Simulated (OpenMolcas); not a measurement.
**Single-point calculation, with input and output: C2F6S (part 1 of 2)**

- system: C2F6S, SMILES FC(F)(F)SC(F)(F)F
- method: CASSCF/ANO-L-VDZP (OpenMolcas 26.06)

The geometry comes from this level: GFN2-xTB.

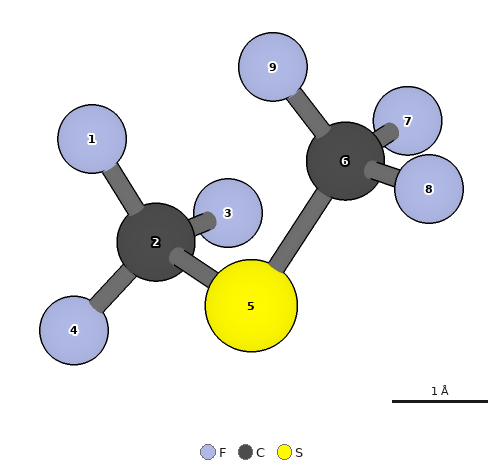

The input geometry (ball-and-stick view, seen at a tilt; atoms are numbered from 1 in the order of the input). Bond lengths as drawn: C–F 1.32 Å and C–S 1.85 Å.

Summary:

| quantity | value |
| --- | --- |
| outcome | converged |
| total energy | −1070.166063 hartree |
| CASSCF energy | −1070.166063 hartree |
| basis functions | 130 |
| hardware | 1 thread of Arm Neoverse V1, 24 GiB of memory available, shared host |
| wall time | 44 s |
| peak memory | 0.084 GiB |

Remarks:

The record of the run, not the program, notes: an active orbital turned away from the chosen space.

The input:
```
* C2F6S CASSCF
>>> EXPORT MOLCAS_PRINT=2

&GATEWAY
 Coord
 9
 bohr
 F      2.78027846    -1.34803613     1.62028897
 C      2.27022248    -1.08045091    -0.81613492
 F      1.01482072    -3.10984669    -1.57208206
 F      4.42485041    -0.96848464    -2.07236815
 S      0.48373209     1.85875351    -1.45119628
 C     -2.22424544     1.25600647     0.67892190
 F     -3.35152377    -0.91646048     0.15493864
 F     -3.87699991     3.10378067     0.37718933
 F     -1.52113504     1.20477599     3.08044256
 Basis = ANO-L-VDZP
 Group = NoSym
 RICD

&SEWARD

&RASSCF
 FileOrb = $CurrDir/step1.ScfOrb
 Spin = 1
 Nactel = 4 0 0
 Inactive = 39
 Ras2 = 4
 OrbListing = Nothing
 OrbAppear = Compact
```

Launched with:
```bash
export MOLCAS_MEM=1860
pymolcas step2.input > step2.log
```

What the program printed:
```
--- Start Module: gateway ---

                                              &GATEWAY

                       available to each process: 1.9 GB of memory, 1 thread

++    Symmetry information:
      ---------------------

                    Character Table for C1

                             E
                    a        1  x, y, xy, Rz, z, xz, Ry, yz, Rx, I
--

++    Basis set information:
      ----------------------

      Basis set label: F.ANO-L...3S2P1D.

      Electronic valence basis set:
      ------------------
      Associated Effective Charge   9.000000 au
      Associated Actual Charge      9.000000 au
      Nuclear Model: Point charge

      Shell  nPrim  nBasis  Cartesian Spherical Contaminant
         s      14       3        X
         p       9       2        X
         d       4       1                 X

      Basis set label: C.ANO-L...3S2P1D.

      Electronic valence basis set:
      ------------------
      Associated Effective Charge   6.000000 au
      Associated Actual Charge      6.000000 au
      Nuclear Model: Point charge

      Shell  nPrim  nBasis  Cartesian Spherical Contaminant
         s      14       3        X
         p       9       2        X
         d       4       1                 X

      Basis set label: F.ANO-L...3S2P1D.

      Electronic valence basis set:
      ------------------
      Associated Effective Charge   9.000000 au
      Associated Actual Charge      9.000000 au
      Nuclear Model: Point charge

      Shell  nPrim  nBasis  Cartesian Spherical Contaminant
         s      14       3        X
         p       9       2        X
         d       4       1                 X

      Basis set label: S.ANO-L...4S3P1D.

      Electronic valence basis set:
      ------------------
      Associated Effective Charge  16.000000 au
      Associated Actual Charge     16.000000 au
      Nuclear Model: Point charge

      Shell  nPrim  nBasis  Cartesian Spherical Contaminant
         s      17       4        X
         p      12       3        X
         d       5       1                 X

      Basis set label: C.ANO-L...3S2P1D.

      Electronic valence basis set:
      ------------------
      Associated Effective Charge   6.000000 au
      Associated Actual Charge      6.000000 au
      Nuclear Model: Point charge

      Shell  nPrim  nBasis  Cartesian Spherical Contaminant
         s      14       3        X
         p       9       2        X
         d       4       1                 X

      Basis set label: F.ANO-L...3S2P1D.

      Electronic valence basis set:
      ------------------
      Associated Effective Charge   9.000000 au
      Associated Actual Charge      9.000000 au
      Nuclear Model: Point charge

      Shell  nPrim  nBasis  Cartesian Spherical Contaminant
         s      14       3        X
         p       9       2        X
         d       4       1                 X
--

++    Molecular structure info:
      -------------------------

                    ************************************************
                    **** Cartesian Coordinates / bohr, angstrom ****
                    ************************************************

     Center  Label                x              y              z                     x              y              z
        1      F1               2.780278      -1.348036       1.620289              1.471260      -0.713350       0.857420
        2      C2               2.270222      -1.080451      -0.816135              1.201350      -0.571750      -0.431880
        3      F3               1.014821      -3.109847      -1.572082              0.537020      -1.645660      -0.831910
        4      F4               4.424850      -0.968485      -2.072368              2.341530      -0.512500      -1.096650
        5      S5               0.483732       1.858754      -1.451196              0.255980       0.983610      -0.767940
        6      C6              -2.224245       1.256006       0.678922             -1.177020       0.664650       0.359270
        7      F7              -3.351524      -0.916460       0.154939             -1.773550      -0.484970       0.081990
        8      F8              -3.877000       3.103781       0.377189             -2.051620       1.642450       0.199600
        9      F9              -1.521135       1.204776       3.080443             -0.804950       0.637540       1.630100

                    ***************************************
                    *    InterNuclear Distances / bohr    *
                    ***************************************

               1 F1            2 C2            3 F3            4 F4            5 S5            6 C6
    1 F1       0.000000
    2 C2       2.503581        0.000000
    3 F3       4.051179        2.503185        0.000000
    4 F4       4.060098        2.496614        4.057588        0.000000
    5 S5       4.999165        3.497681        4.998365        4.889943        0.000000
    6 C6       5.719482        5.281522        5.883812        7.531828        3.497692        0.000000
    7 F7       6.319217        5.707356        5.182519        8.089227        4.999067        2.502984
    8 F8       8.104525        7.531279        8.144859        9.565793        4.889690        2.497381
    9 F9       5.210668        5.897455        6.833230        8.162675        4.998293        2.502856

               7 F7            8 F8            9 F9
    7 F7       0.000000
    8 F8       4.060525        0.000000
    9 F9       4.050746        4.057573        0.000000

                    *******************************************
                    *    InterNuclear Distances / angstrom    *
                    *******************************************

               1 F1            2 C2            3 F3            4 F4            5 S5            6 C6
    1 F1       0.000000
    2 C2       1.324838        0.000000
    3 F3       2.143792        1.324629        0.000000
    4 F4       2.148511        1.321151        2.147183        0.000000
    5 S5       2.645444        1.850893        2.645021        2.587646        0.000000
    6 C6       3.026619        2.794861        3.113579        3.985672        1.850899        0.000000
    7 F7       3.343986        3.020203        2.742471        4.280635        2.645392        1.324522
    8 F8       4.288730        3.985381        4.310074        5.062000        2.587513        1.321557
    9 F9       2.757367        3.120799        3.615989        4.319502        2.644983        1.324455

               7 F7            8 F8            9 F9
    7 F7       0.000000
    8 F8       2.148737        0.000000
    9 F9       2.143562        2.147175        0.000000

                    **************************************
                    *    Valence Bond Angles / degree    *
                    **************************************
                          Atom centers                 Phi
                      1 F1       2 C2       3 F3       108.02
                      1 F1       2 C2       4 F4       108.58
                      3 F3       2 C2       4 F4       108.50
                      7 F7       6 C6       8 F8       108.59
                      7 F7       6 C6       9 F9       108.04
                      8 F8       6 C6       9 F9       108.48
--

            Nuclear Potential Energy            640.96106480 au

--- Stop Module: gateway /rc=_RC_ALL_IS_WELL_ ---
--- Module gateway spent 1 second ---

--- Start Module: seward ---

                                              &SEWARD

                       available to each process: 1.9 GB of memory, 1 thread

               SEWARD will generate:
                  Multipole Moment integrals up to order  2
                  Kinetic Energy integrals
                  Nuclear Attraction integrals (point charge)
                  One-Electron Hamiltonian integrals
                  Velocity integrals
                  Orbital angular momentum around (  0.0350   0.1347  -0.1051 )
                  Velocity quadrupole around (  0.0350   0.1347  -0.1051 )
                  RI decomposed two-electron repulsion integrals stored Cholesky style
                   - acCD auxiliary basis
                   - CD Threshold:   1.00E-04

                   Integrals are discarded if absolute value <: 1.00E-14
                   Integral cutoff threshold is set to       <: 1.00E-16

            Nuclear Potential Energy            640.96106480 au

      Basis set specifications :
      Symmetry species         a
      Basis functions          130

--- Stop Module: seward /rc=_RC_ALL_IS_WELL_ ---
--- Module seward spent 5 seconds ---

--- Start Module: rasscf ---

                                              &RASSCF

                       available to each process: 1.9 GB of memory, 1 thread

      Header of the ONEINT file:
      --------------------------

      OrdInt status: non-squared

      Cartesian coordinates in angstrom:
      -----------------------------------------------------
      No.  Label        X            Y            Z
      -----------------------------------------------------
       1   F1         1.47126000  -0.71335000   0.85742000
       2   C2         1.20135000  -0.57175000  -0.43188000
       3   F3         0.53702000  -1.64566000  -0.83191000
       4   F4         2.34153000  -0.51250000  -1.09665000
       5   S5         0.25598000   0.98361000  -0.76794000
       6   C6        -1.17702000   0.66465000   0.35927000
       7   F7        -1.77355000  -0.48497000   0.08199000
       8   F8        -2.05162000   1.64245000   0.19960000
       9   F9        -0.80495000   0.63754000   1.63010000
      -----------------------------------------------------
      Nuclear repulsion energy =  640.96106480

++    Wave function specifications:
      -----------------------------

      Number of closed shell electrons          78
      Number of electrons in active shells       4
      Max number of holes in RAS1 space          0
      Max nr of electrons in RAS3 space          0
      Number of inactive orbitals               39
      Number of active orbitals                  4
      Number of secondary orbitals              87
      Spin quantum number                      0.0
      State symmetry                             1
--

++    Orbital specifications:
      -----------------------

      Symmetry species                           1
                                                 a
      Frozen orbitals                            0
      Inactive orbitals                         39
      Active orbitals                            4
      RAS1 orbitals                              0
      RAS2 orbitals                              4
      RAS3 orbitals                              0
      Secondary orbitals                        87
      Deleted orbitals                           0
      Number of basis functions                130
--

++    CI expansion specifications:
      ----------------------------

      Number of CSFs                            20
      Number of spin combinations               21
      Number of determinants                    36
      Number of root(s) required                 1
      Root chosen for geometry opt.              1
      CI root used                               1

      highest root included in the CI            1
      max. size of the explicit Hamiltonian     20
--

++    Optimization specifications:
      ----------------------------

      RASSCF algorithm: LK RI/DF
      Maximum number of macro iterations       200
      Maximum number of SX iterations          100
      Threshold for RASSCF energy            1.000E-08
      Threshold for max MO rotation          1.000E-01
      Threshold for max BLB element          1.000E-04
      Level shift parameter                  5.000E-01
      Make Quasi-Newton update
--

      The MO-coefficients are taken from the file:
      step1.ScfOrb
      Title: SCF orbitals
```
